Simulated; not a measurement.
## Nudged elastic band of SiPH6F

- system: SiPH6F
- method: RKS revPBE/def2-SVP

It belongs to a series of runs on one base structure; here: band between the two ends.

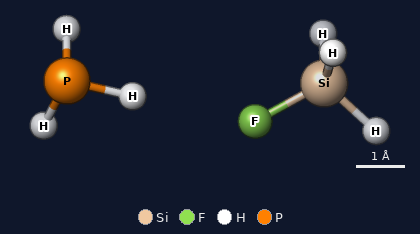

**Figure 1.** The structure as given in the input (ball-and-stick view, seen on its broad side). Bond lengths as drawn: F–Si 1.65 Å, H–P 1.44 Å and H–Si 1.50 Å.

**Input file**
```yaml
crystal:
  periodic: [false, false, false]
  atoms:
    - { symbol: Si, position_ang: [1.016898, 0.084802, -0.536476] }
    - { symbol: F, position_ang: [0.139899, -0.017901, 0.856603] }
    - { symbol: H, position_ang: [2.473518, 0.142542, -0.1773] }
    - { symbol: H, position_ang: [0.61034, 1.330274, -1.270034] }
    - { symbol: H, position_ang: [0.733445, -1.13029, -1.372318] }
    - { symbol: P, position_ang: [-3.822714, 0.072718, 1.971636] }
    - { symbol: H, position_ang: [-4.145342, -1.016188, 1.082253] }
    - { symbol: H, position_ang: [-3.614976, -0.820716, 3.084538] }
    - { symbol: H, position_ang: [-2.429667, 0.042658, 1.605197] }
basis:
  gaussian: { orbitals: def2-SVP }
hamiltonian:
  xc: revpbe
neb:
  order_check: false
  images: 7
  f_tol: 0.05
  max_iterations: 60
  final_atoms:
    - { symbol: Si, position_ang: [-0.32049932, -0.49420361, -0.19737295] }
    - { symbol: F, position_ang: [-0.38468271, 2.03612684, 1.93206786] }
    - { symbol: H, position_ang: [0.88862296, -0.58723316, 0.68577301] }
    - { symbol: H, position_ang: [-0.30132201, 0.77916867, -0.99039982] }
    - { symbol: H, position_ang: [-0.34422961, -1.66908296, -1.13960661] }
    - { symbol: P, position_ang: [-2.16692515, -0.43022757, 1.16934822] }
    - { symbol: H, position_ang: [-3.14449914, -0.6667235, 0.14133646] }
    - { symbol: H, position_ang: [-2.09705675, -1.80037421, 1.60069671] }
    - { symbol: H, position_ang: [-1.16800727, 1.52044851, 2.04225611] }
  initial_path:
    images:
      - { positions_ang: [[1.016898, 0.084802, -0.536476], [0.139899, -0.017901, 0.856603], [2.473518, 0.142542, -0.1773], [0.61034, 1.330274, -1.270034], [0.733445, -1.13029, -1.372318], [-3.822714, 0.072718, 1.971636], [-4.145342, -1.016188, 1.082253], [-3.614976, -0.820716, 3.084538], [-2.429667, 0.042658, 1.605197]] }
      - { positions_ang: [[0.7666591, 0.06107236, -0.39590085], [0.09367171, 0.00369679, 1.13327047], [2.20694708, 0.10412239, -0.23727601], [0.29006935, 1.28549656, -1.08495921], [0.38972429, -1.15508235, -1.13729488], [-3.45723229, 0.05194774, 1.66225004], [-3.88166256, -0.99659146, 0.79779016], [-3.32319002, -0.71118965, 2.83881328], [-2.12358567, 0.04442661, 1.66740599]] }
      - { positions_ang: [[0.51642019, 0.03734272, -0.25532569], [0.04744443, 0.02529459, 1.40993794], [1.94037616, 0.06570279, -0.29725201], [-0.03020131, 1.24071913, -0.89988442], [0.04600358, -1.1798747, -0.90227176], [-3.09175058, 0.03117747, 1.35286407], [-3.61798311, -0.97699492, 0.51332732], [-3.03140403, -0.6016633, 2.59308857], [-1.81750433, 0.04619521, 1.72961499]] }
      - { positions_ang: [[0.26618129, 0.01361309, -0.11475054], [0.00121714, 0.04689238, 1.68660541], [1.67380524, 0.02728318, -0.35722802], [-0.35047196, 1.19594169, -0.71480962], [-0.29771714, -1.20466705, -0.66724864], [-2.72626886, 0.01040721, 1.04347811], [-3.35430367, -0.95739838, 0.22886448], [-2.73961805, -0.49213694, 2.34736385], [-1.511423, 0.04796382, 1.79182398]] }
      - { positions_ang: [[0.01594239, -0.01011655, 0.02582461], [-0.04501014, 0.06849018, 1.96327287], [1.40723433, -0.01113642, -0.41720403], [-0.67074261, 1.15116425, -0.52973483], [-0.64143785, -1.2294594, -0.43222552], [-2.36078715, -0.01036305, 0.73409214], [-3.09062422, -0.93780184, -0.05559836], [-2.44783206, -0.38261059, 2.10163914], [-1.20534167, 0.04973243, 1.85403297]] }
      - { positions_ang: [[-0.06816804, -0.13113832, -0.02997478], [-0.12992829, 0.56039934, 1.95547162], [1.27758148, -0.15516061, -0.14145977], [-0.57838746, 1.05816536, -0.64490108], [-0.56713579, -1.33936529, -0.60907079], [-2.31232165, -0.11532918, 0.84290616], [-3.10409295, -0.87003225, -0.00636465], [-2.36013823, -0.7370515, 1.97640353], [-1.19600807, 0.41741145, 1.90108876]] }
      - { positions_ang: [[-0.15227847, -0.25216008, -0.08577417], [-0.21484643, 1.05230851, 1.94767037], [1.14792864, -0.29918479, 0.13428449], [-0.48603231, 0.96516646, -0.76006733], [-0.49283373, -1.44927118, -0.78591607], [-2.26385615, -0.22029531, 0.95172018], [-3.11756168, -0.80226267, 0.04286905], [-2.2724444, -1.0914924, 1.85116793], [-1.18667447, 0.78509047, 1.94814454]] }
      - { positions_ang: [[-0.2363889, -0.37318185, -0.14157356], [-0.29976457, 1.54421767, 1.93986911], [1.0182758, -0.44320898, 0.41002875], [-0.39367716, 0.87216757, -0.87523357], [-0.41853167, -1.55917707, -0.96276134], [-2.21539065, -0.32526144, 1.0605342], [-3.13103041, -0.73449308, 0.09210276], [-2.18475057, -1.4459333, 1.72593232], [-1.17734087, 1.15276949, 1.99520033]] }
      - { positions_ang: [[-0.32049932, -0.49420361, -0.19737295], [-0.38468271, 2.03612684, 1.93206786], [0.88862296, -0.58723316, 0.68577301], [-0.30132201, 0.77916867, -0.99039982], [-0.34422961, -1.66908296, -1.13960661], [-2.16692515, -0.43022757, 1.16934822], [-3.14449914, -0.6667235, 0.14133646], [-2.09705675, -1.80037421, 1.60069671], [-1.16800727, 1.52044851, 2.04225611]] }
```

Launch command:
```bash
dft run input.yaml --threads 1 --pin off --max-ram 2048MiB --backend cpu --events-out ev --progress --plain --runs-dir out
```

**What the program printed**
```
Engine: dft, aarch64-unknown-linux-gnu
Functional definition: revPBE
  parameter kappa = 1.245
  parameter beta = 0.06672455060314922
  exchange = pbe_x(kappa = kappa, mu = beta*pi^2/3)
  correlation = pbe_c(beta = beta)
899 factors; their error is unknown
mean field evaluation 1: about -19967.9236 eV, gradient 3.1e1 eV
mean field evaluation 2: about -19964.4095 eV, gradient 5.9e1 eV
mean field evaluation 4: about -19969.7971 eV, gradient 1.2e0 eV
mean field evaluation 8: about -19969.7525 eV, gradient 2.9e-2 eV
mean field -19969.75245498 eV, -733.8748667362 hartree, gradient 6.8e-5 eV, S^2 0.000000; 0 other end points of the search recorded, 0 dependent functions left out
the calculation of the forces begins
reference -19969.75250270 eV, -733.8748684900 hartree; 22, 22 occupied and 58, 58 virtual orbitals, 899 factors
899 factors; their error is unknown
mean field evaluation 16: about -19964.6521 eV, gradient 5.3e1 eV
mean field -19968.84558488 eV, -733.8415398746 hartree, gradient 5.1e-5 eV, S^2 0.000000; 0 other end points of the search recorded, 0 dependent functions left out
[... from here on the field's lines of each further geometry are left out, up to the last ...]
NEB iter   1: max|band force component| = 4.794e0 eV/Å  barrier→ = 4.7181 eV  barrier← = 3.8113 eV  Δτ_max = 0.2000 Å  (220 SCF iters)
NEB iter   2: max|band force component| = 2.122e0 eV/Å  barrier→ = 3.5706 eV  barrier← = 2.6637 eV  Δτ_max = 0.1993 Å  (205 SCF iters)
NEB iter   3: max|band force component| = 1.264e0 eV/Å  barrier→ = 2.5988 eV  barrier← = 1.6919 eV  Δτ_max = 0.2000 Å  (196 SCF iters)
NEB iter   4: max|band force component| = 2.127e0 eV/Å  barrier→ = 2.4443 eV  barrier← = 1.5374 eV  Δτ_max = 0.0995 Å  (191 SCF iters)
NEB iter   5: max|band force component| = 1.355e0 eV/Å  barrier→ = 2.3284 eV  barrier← = 1.4216 eV  Δτ_max = 0.1002 Å  (189 SCF iters)
NEB iter   6: max|band force component| = 4.411e-1 eV/Å  barrier→ = 2.1804 eV  barrier← = 1.2735 eV  CI = image 5  Δτ_max = 0.1990 Å  (185 SCF iters)
NEB iter   7: max|band force component| = 8.941e-1 eV/Å  barrier→ = 2.4730 eV  barrier← = 1.5662 eV  CI = image 5  Δτ_max = 0.1003 Å  (198 SCF iters)
NEB iter   8: max|band force component| = 4.576e-1 eV/Å  barrier→ = 2.5524 eV  barrier← = 1.6455 eV  CI = image 5  Δτ_max = 0.1968 Å  (188 SCF iters)
NEB iter   9: max|band force component| = 5.225e-1 eV/Å  barrier→ = 2.5292 eV  barrier← = 1.6224 eV  CI = image 5  Δτ_max = 0.1005 Å  (196 SCF iters)
NEB iter  10: max|band force component| = 8.891e-1 eV/Å  barrier→ = 2.5111 eV  barrier← = 1.6043 eV  CI = image 5  Δτ_max = 0.0499 Å  (185 SCF iters)
NEB iter  11: max|band force component| = 3.773e-1 eV/Å  barrier→ = 2.4995 eV  barrier← = 1.5926 eV  CI = image 5  Δτ_max = 0.0996 Å  (188 SCF iters)
NEB iter  12: max|band force component| = 4.086e-1 eV/Å  barrier→ = 2.4635 eV  barrier← = 1.5566 eV  CI = image 5  Δτ_max = 0.1997 Å  (188 SCF iters)
NEB iter  13: max|band force component| = 3.440e-1 eV/Å  barrier→ = 2.4033 eV  barrier← = 1.4964 eV  CI = image 5  Δτ_max = 0.2000 Å  (188 SCF iters)
NEB iter  14: max|band force component| = 2.911e-1 eV/Å  barrier→ = 2.3608 eV  barrier← = 1.4540 eV  CI = image 5  Δτ_max = 0.1998 Å  (187 SCF iters)
NEB iter  15: max|band force component| = 1.884e-1 eV/Å  barrier→ = 2.3317 eV  barrier← = 1.4248 eV  CI = image 5  Δτ_max = 0.2000 Å  (186 SCF iters)
NEB iter  16: max|band force component| = 2.986e-1 eV/Å  barrier→ = 2.3266 eV  barrier← = 1.4197 eV  CI = image 5  Δτ_max = 0.1001 Å  (196 SCF iters)
NEB iter  17: max|band force component| = 1.763e-1 eV/Å  barrier→ = 2.3291 eV  barrier← = 1.4222 eV  CI = image 5  Δτ_max = 0.0999 Å  (184 SCF iters)
NEB iter  18: max|band force component| = 1.561e-1 eV/Å  barrier→ = 2.3175 eV  barrier← = 1.4106 eV  CI = image 5  Δτ_max = 0.0983 Å  (186 SCF iters)
NEB iter  19: max|band force component| = 8.139e-2 eV/Å  barrier→ = 2.3151 eV  barrier← = 1.4083 eV  CI = image 5  Δτ_max = 0.0572 Å  (185 SCF iters)
NEB iter  20: max|band force component| = 4.475e-2 eV/Å  barrier→ = 2.3133 eV  barrier← = 1.4064 eV  CI = image 5  Δτ_max = 0.0533 Å  (187 SCF iters)
NEB iter  21: max|band force component| = 1.305e-1 eV/Å  barrier→ = 2.3132 eV  barrier← = 1.4064 eV  CI = image 5  Δτ_max = 0.0269 Å  (27 SCF iters)
NEB iter  22: max|band force component| = 5.592e-2 eV/Å  barrier→ = 2.3115 eV  barrier← = 1.4046 eV  CI = image 5  Δτ_max = 0.0537 Å  (190 SCF iters)
NEB iter  23: max|band force component| = 5.499e-2 eV/Å  barrier→ = 2.3119 eV  barrier← = 1.4051 eV  CI = image 5  Δτ_max = 0.0268 Å  (187 SCF iters)
the calculation of the forces begins
reference -19968.74364965 eV, -733.8377938240 hartree; 22, 22 occupied and 58, 58 virtual orbitals, 899 factors
899 factors; their error is unknown
mean field evaluation 1344: about -19967.4895 eV, gradient 2.3e-1 eV
mean field -19967.44080026 eV, -733.7899149919 hartree, gradient 1.5e-5 eV, S^2 0.000000; 1 other end points of the search recorded, 0 dependent functions left out
the calculation of the forces begins
reference -19967.44083860 eV, -733.7899164010 hartree; 22, 22 occupied and 58, 58 virtual orbitals, 899 factors
NEB iter  24: max|band force component| = 3.184e-2 eV/Å  barrier→ = 2.3117 eV  barrier← = 1.4048 eV  CI = image 5  Δτ_max = 0.0000 Å  (369 SCF iters)
```

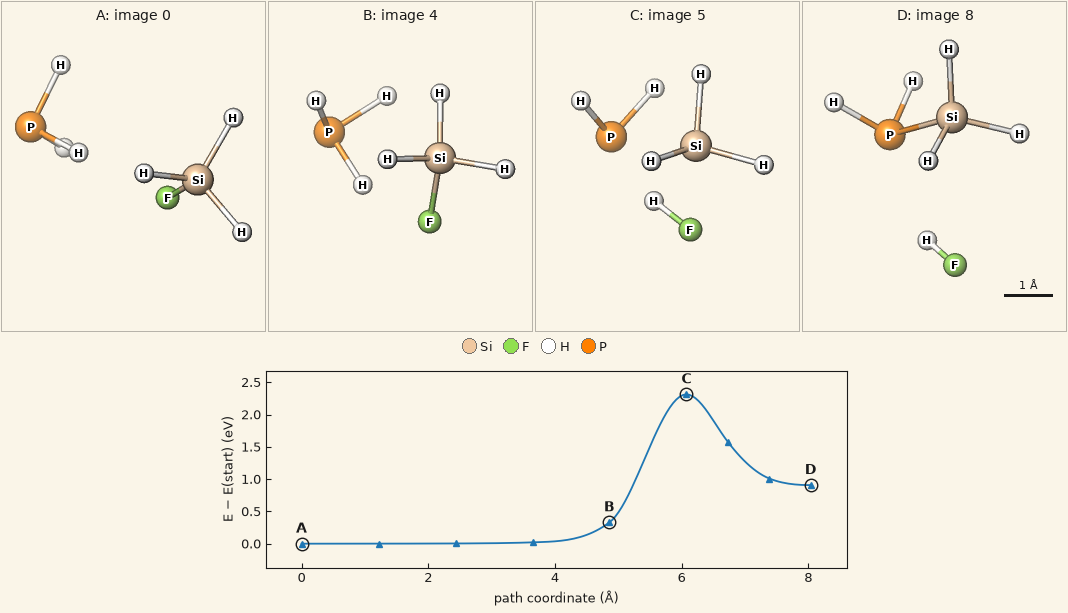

**Figure 2.** Images of the last band (counted from 0; ball-and-stick, seen at a tilt) above the energy along the path; the line is a cubic interpolation that uses the forces. The highest image is number 5, 2.312 eV above the start and 1.405 eV above the end (the climbing image); the end lies 0.907 eV above the start. The path is 8.04 Å long. The band converged in 24 iterations.

```
Total energy: -19967.44083860 eV, -733.7899164010 hartree
Atom 0 at    -0.187471    -0.163014     0.056494 Å, force     0.021027     0.002334    -0.001209 eV/Å
Atom 1 at    -0.021490     1.030312     1.623065 Å, force    -0.021494     0.003973     0.007782 eV/Å
Atom 2 at     1.279227    -0.420360     0.273887 Å, force     0.003545    -0.003984    -0.008021 eV/Å
Atom 3 at    -0.452824     0.912710    -0.951572 Å, force    -0.003600    -0.001591    -0.002123 eV/Å
Atom 4 at    -0.656465    -1.480108    -0.522156 Å, force    -0.012305     0.001416     0.006070 eV/Å
Atom 5 at    -2.577552    -0.173104     1.445500 Å, force     0.016619    -0.010589    -0.005968 eV/Å
Atom 6 at    -2.995018    -0.144626     0.074922 Å, force     0.001001     0.000561     0.002157 eV/Å
Atom 7 at    -2.312606    -1.578861     1.529866 Å, force    -0.011474     0.002787    -0.000736 eV/Å
Atom 8 at    -1.114399     0.704950     1.714092 Å, force     0.006680     0.005093     0.002049 eV/Å
Dipole moment:    -0.068679    -0.133948    -0.118658 e Å
this run last wrote the band of iteration 24 to [file]; this run last wrote the band within `neb.f_tol` of iteration 20 to [file]
```

**The last band as extended XYZ (Å, eV, eV/Å)**
```
9
Properties=species:S:1:pos:R:3:forces:R:3 image=0 energy=-19969.75246
Si    1.0169    0.0848   -0.5365   -0.0023  -0.0017   0.0014
F     0.1399   -0.0179    0.8566    0.0032   0.0004  -0.0068
H     2.4735    0.1425   -0.1773   -0.0029  -0.0009   0.0001
H     0.6103    1.3303   -1.2700    0.0000   0.0023   0.0021
H     0.7334   -1.1303   -1.3723    0.0019  -0.0002   0.0030
P    -3.8227    0.0727    1.9716    0.0036   0.0000  -0.0007
H    -4.1453   -1.0162    1.0823   -0.0014  -0.0010   0.0015
H    -3.6150   -0.8207    3.0845    0.0009   0.0008  -0.0029
H    -2.4297    0.0427    1.6052   -0.0032   0.0003   0.0024
9
Properties=species:S:1:pos:R:3:forces:R:3 image=1 energy=-19969.75142
Si    0.9060    0.0452   -0.4561    0.0009  -0.0002   0.0009
F     0.2553    0.2902    1.0395   -0.0008  -0.0001  -0.0018
H     2.4002    0.1344   -0.3436    0.0008   0.0008   0.0007
H     0.3885    1.1061   -1.3842    0.0007  -0.0005  -0.0009
H     0.5007   -1.3181   -0.9382    0.0004   0.0001  -0.0006
P    -3.7047    0.0300    2.0922   -0.0006  -0.0006  -0.0002
H    -3.9785   -0.5062    0.7810   -0.0012   0.0015   0.0015
H    -3.5035   -1.2845    2.6503    0.0001  -0.0001   0.0005
H    -2.3027    0.1908    1.8033   -0.0003  -0.0009   0.0000
9
Properties=species:S:1:pos:R:3:forces:R:3 image=2 energy=-19969.74921
Si    0.7620   -0.0412   -0.3358    0.0011   0.0004   0.0012
F     0.3825    0.4888    1.1792   -0.0011  -0.0005  -0.0023
H     2.2521    0.0291   -0.5026    0.0020   0.0012   0.0005
H     0.0832    0.8465   -1.3388    0.0016  -0.0007  -0.0018
H     0.2884   -1.4587   -0.4814    0.0019  -0.0005  -0.0015
P    -3.5641   -0.0458    2.0855   -0.0015  -0.0001   0.0008
H    -3.7731    0.0502    0.6611   -0.0026   0.0012   0.0023
H    -3.3032   -1.4624    2.0105   -0.0018   0.0002   0.0008
H    -2.1665    0.2814    1.9665    0.0004  -0.0012   0.0001
9
Properties=species:S:1:pos:R:3:forces:R:3 image=3 energy=-19969.73179
Si    0.5210   -0.0883   -0.1683    0.0094   0.0038   0.0066
F     0.4768    0.5595    1.3479    0.0055  -0.0065  -0.0105
H     1.9574   -0.3214   -0.5351    0.0130   0.0056  -0.0114
H    -0.1143    0.8815   -1.1225    0.0085  -0.0019  -0.0063
H    -0.2292   -1.3885   -0.1639    0.0119  -0.0030  -0.0001
P    -3.3888   -0.0892    1.8005   -0.0142  -0.0022   0.0043
H    -3.3047    0.1246    0.3760   -0.0108   0.0033   0.0062
H    -2.8865   -1.4364    1.6873   -0.0138   0.0011   0.0043
H    -2.0703    0.4461    2.0222   -0.0096  -0.0002   0.0069
9
Properties=species:S:1:pos:R:3:forces:R:3 image=4 energy=-19969.42237
Si    0.1942   -0.0844   -0.0276    0.2695   0.0839  -0.0355
F     0.2068    0.6742    1.4540    0.1086  -0.2122  -0.1311
H     1.6128   -0.5108   -0.1640    0.2475   0.0082  -0.2841
H    -0.2720    0.9303   -1.0271    0.1033   0.0109  -0.0724
H    -0.6558   -1.3174   -0.1767    0.0510   0.1115   0.2671
P    -2.9936   -0.1052    1.6306   -0.2964   0.0005   0.1144
H    -2.9971    0.0112    0.1910    0.0028   0.0350   0.0635
H    -2.4332   -1.4345    1.5825   -0.0454   0.0676   0.0442
H    -1.7007    0.5247    1.7812   -0.4411  -0.1055   0.0339
9
Properties=species:S:1:pos:R:3:forces:R:3 image=5 energy=-19967.44080
Si   -0.1875   -0.1630    0.0565    0.0210   0.0023  -0.0012
F    -0.0215    1.0303    1.6231   -0.0215   0.0040   0.0078
H     1.2792   -0.4204    0.2739    0.0035  -0.0040  -0.0080
H    -0.4528    0.9127   -0.9516   -0.0036  -0.0016  -0.0021
H    -0.6565   -1.4801   -0.5222   -0.0123   0.0014   0.0061
P    -2.5776   -0.1731    1.4455    0.0166  -0.0106  -0.0060
H    -2.9950   -0.1446    0.0749    0.0010   0.0006   0.0022
H    -2.3126   -1.5789    1.5299   -0.0115   0.0028  -0.0007
H    -1.1144    0.7049    1.7141    0.0067   0.0051   0.0020
9
Properties=species:S:1:pos:R:3:forces:R:3 image=6 energy=-19968.17685
Si   -0.3058   -0.2595   -0.0137   -0.2588  -0.2967  -0.1773
F    -0.1218    1.3246    1.8074   -0.0187   0.4584   0.3559
H     1.1392   -0.3164    0.4256   -0.3136  -0.0754   0.2262
H    -0.5028    0.9002   -0.9509   -0.0221  -0.0672  -0.0019
H    -0.5282   -1.5548   -0.7257    0.0549  -0.1763  -0.4391
P    -2.3586   -0.3104    1.2852    0.4683  -0.0811  -0.2757
H    -3.0547   -0.3251    0.0354   -0.1420  -0.1062  -0.0112
H    -2.2881   -1.7186    1.5071   -0.1030  -0.1504  -0.0236
H    -1.0178    0.9479    1.8738    0.3350   0.4949   0.3466
9
Properties=species:S:1:pos:R:3:forces:R:3 image=7 energy=-19968.74361
Si   -0.3315   -0.3812   -0.1304   -0.0334  -0.0967  -0.1215
F    -0.2252    1.6838    1.9356   -0.0130   0.1709   0.0982
H     0.9746   -0.3220    0.6031   -0.1199  -0.0723   0.1053
H    -0.4928    0.8271   -1.0083    0.0186  -0.0313  -0.0206
H    -0.3563   -1.6333   -0.9555    0.0500  -0.0529  -0.1893
P    -2.2238   -0.4054    1.1989    0.0982  -0.0212  -0.0219
H    -3.1082   -0.4978    0.0701   -0.0332  -0.0306   0.0410
H    -2.2229   -1.8050    1.5154   -0.0043  -0.0294  -0.0158
H    -1.0526    1.2218    2.0152    0.0370   0.1636   0.1247
9
Properties=species:S:1:pos:R:3:forces:R:3 image=8 energy=-19968.84558
Si   -0.3205   -0.4942   -0.1974   -0.0060   0.0026   0.0077
F    -0.3847    2.0361    1.9321   -0.0056   0.0070   0.0090
H     0.8886   -0.5872    0.6858    0.0018  -0.0026   0.0033
H    -0.3013    0.7792   -0.9904   -0.0046   0.0030  -0.0031
H    -0.3442   -1.6691   -1.1396   -0.0029  -0.0028   0.0016
P    -2.1669   -0.4302    1.1693    0.0063  -0.0159  -0.0151
H    -3.1445   -0.6667    0.1413    0.0049   0.0027   0.0081
H    -2.0971   -1.8004    1.6007   -0.0036   0.0069  -0.0034
H    -1.1680    1.5204    2.0423    0.0096  -0.0010  -0.0082
```

**Summary**

| quantity | value |
| --- | --- |
| outcome | converged |
| highest image above the start | 2.312 eV |
| highest image above the end | 1.405 eV |
| hardware | 1 thread of Arm Neoverse V1, 24 GiB of memory available, shared host |
| wall time | 6.2 min |
| peak memory | 0.16 GiB |

**Notes**

Whether the highest image is a saddle point, and of what order, was not checked.
